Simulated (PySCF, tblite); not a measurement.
# C₄H₇F₃Si: geometry, infrared bands and NMR shifts

What infrared bands and NMR shifts should C₄H₇F₃Si (`FC(F)(F)[C@@H]1CC[SiH2]1`) show?

Computed with tblite 0.8.0 and PySCF 2.14.0, with density-fitted response routines of our own, on a single molecule in the gas phase. Atoms are numbered from 0 throughout.

## Step 1: The starting structure

15 atoms, charge 0, multiplicity 1; geometry from: force field or distance geometry start.

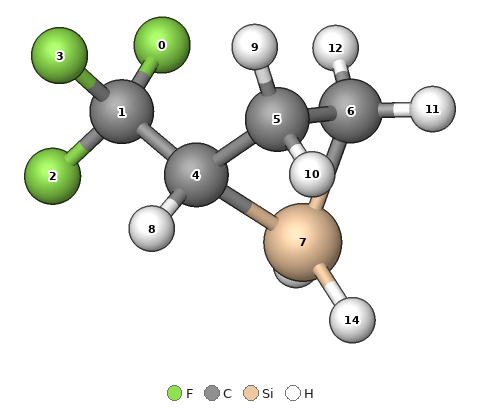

As it starts; fluorine green, carbon grey, silicon light orange, hydrogen white, atoms numbered; sticks join atoms by distance.

## Step 2: Geometry optimisation with GFN2-xTB

Job settings and geometry (Å):

```
{"job": {"kind": "relax", "xc": "GFN2-xTB", "basis": "xTB"}, "charge": 0, "multiplicity": 1}
F      1.412200    -0.977500    -1.412300
C      1.675600    -0.235400    -0.302400
F      2.551900     0.772100    -0.686400
F      2.412000    -1.007800     0.577900
C      0.517600     0.347800     0.410200
C     -0.544200    -0.581100     0.927500
C     -1.272300    -0.587500    -0.400600
Si    -0.798500     1.206000    -0.515600
H      0.893400     0.971900     1.266500
H     -0.225300    -1.548100     1.329000
H     -1.181700    -0.047100     1.664100
H     -2.357700    -0.766900    -0.247400
H     -0.882100    -1.255200    -1.148000
H     -0.528100     1.727200    -1.845100
H     -1.677200     1.989800     0.360700
```

Started as:

```sh
$ OMP_NUM_THREADS=1 python probes_run.py task.json out
```

One launch serves the whole session: the jobs run in the order shown.

**Question.** This job is followed by: GFN2-xTB harmonic vibrations, gas phase; GIAO PBE0/pcSseg-1 NMR shielding, non-relativistic, gas phase. Predict these results of the whole session: strongest single infrared mode (GFN2-xTB); zero-point energy (GFN2-xTB); ¹³C shifts against TMS (PBE0/pcSseg-1); ¹H shifts against TMS (PBE0/pcSseg-1); ¹⁹F shifts against CFCl3 (PBE0/pcSseg-1, means over atoms taken as alike); ²⁹Si shifts against TMS (PBE0/pcSseg-1); surface potential, least and greatest.

The runs gave:

| quantity | value |
| --- | --- |
| strongest single infrared mode (GFN2-xTB) | 2295 cm⁻¹, 322 km/mol |
| zero-point energy (GFN2-xTB) | 63.7 kcal/mol |
| ¹³C shifts against TMS (PBE0/pcSseg-1) | 139.5, 33.4, 22.7, 9.2 ppm |
| ¹H shifts against TMS (PBE0/pcSseg-1) | 4.96, 4.88, 2.53, 2.49, 2.33, 1.87, 1.44 ppm |
| ¹⁹F shifts against CFCl3 (PBE0/pcSseg-1, means over atoms taken as alike) | -82.0 ppm |
| ²⁹Si shifts against TMS (PBE0/pcSseg-1) | -31.0 ppm |
| surface potential, least and greatest | -0.79 V and 1.36 V |

Over 67 steps the energy fell by 0.882 eV; of the close pairs, C4–Si7 changed most, 1.824 to 1.928 Å. No mode is imaginary among the 39: a minimum at this level. The strongest single mode, at 2295 cm⁻¹, moves mainly H14. GFN2-xTB is a fitted tight-binding method: band positions and strengths are rough. Its intensities can rank the bands wrongly. At PBE0/pcSseg-1: Shielding is most anisotropic at F0, F2, F3 (span 176 ppm, paramagnetic term -221 ppm).

One of the runs behind this, the PBE0/pcSseg-1 NMR shielding run (15 atoms in its input), took 79 s of wall time on one thread (processor not recorded).
